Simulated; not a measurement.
```xyz
8
charge 0, multiplicity 1
C     0.1287    1.3308   -0.0687
C     0.4857    0.0447   -0.1533
C    -0.3673   -1.0746    0.1381
Si   -1.8328   -1.7920    0.6131
H     0.8305    2.1204   -0.3056
H    -0.8686    1.6275    0.2379
H     1.5024   -0.1798   -0.4674
H     0.1215   -2.0770    0.0060
```

Work out the structure from the coordinates.

It has 8 atoms: 3 carbon, 4 hydrogen and 1 silicon (C₃H₄Si). This geometry has Cs symmetry. All atoms lie on one plane. Coordination, clear cases only: 2 C trigonal planar.

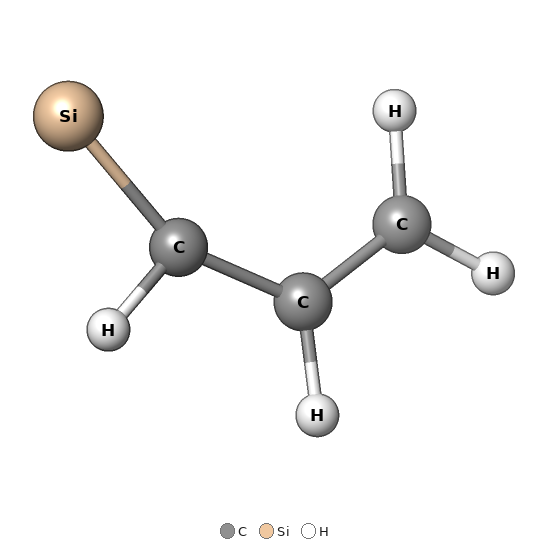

Figure made from data computed with an electronic-structure code.

The r2SCAN-D4/def2-TZVPP run behind this (8 atoms in its input) took 3 s of wall time on 2 threads of AMD EPYC 7B13. The host was shared, and the program was a development build.
